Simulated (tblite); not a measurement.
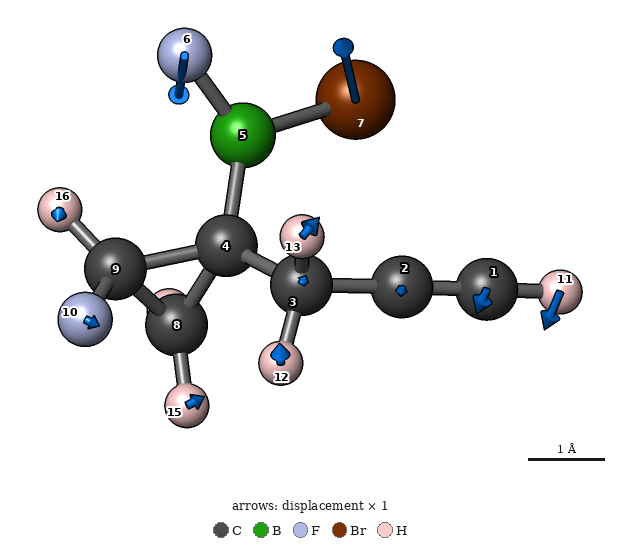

A relaxation of C6H6BBrF2. The starting structure is drawn; blue arrows show the displacements, at their true length. The two geometries are superimposed by the best rigid fit.

Style: ball-and-stick. Shown at a tilt.

Level of theory: tblite, GFN2-xTB geometry optimisation, gas phase. 

### What did the optimiser do to the structure, and how much energy did it gain?

The energy falls by 20.3 kcal/mol in 157 geometry steps. The largest move after the best rigid fit is that of the Br atom, 1.90 Å. Largest moves by element: Br 1.90 Å, F 1.69 Å, H 0.62 Å, C 0.42 Å, B 0.06 Å. Some distances before and after: B–Br 2.007 → 1.873 Å, B–F 1.444 → 1.322 Å, C–C 1.488 → 1.530 Å, C–H 1.120 → 1.083 Å. Among the angles between lasting bonds that change: B–C–C 111.6° → 116.4°, C–C–H 120.8° → 116.2°, C–C–H 113.7° → 117.7°. Among other motions, torsion angles change about B–C by about 80°.

Cost: the GFN2-xTB geometry optimisation behind this (16 atoms in its input) needed 4.3 s (wall time) on one thread of Intel Xeon at 2.5 GHz, with a peak memory of 0.18 GiB. The host was shared with other jobs.
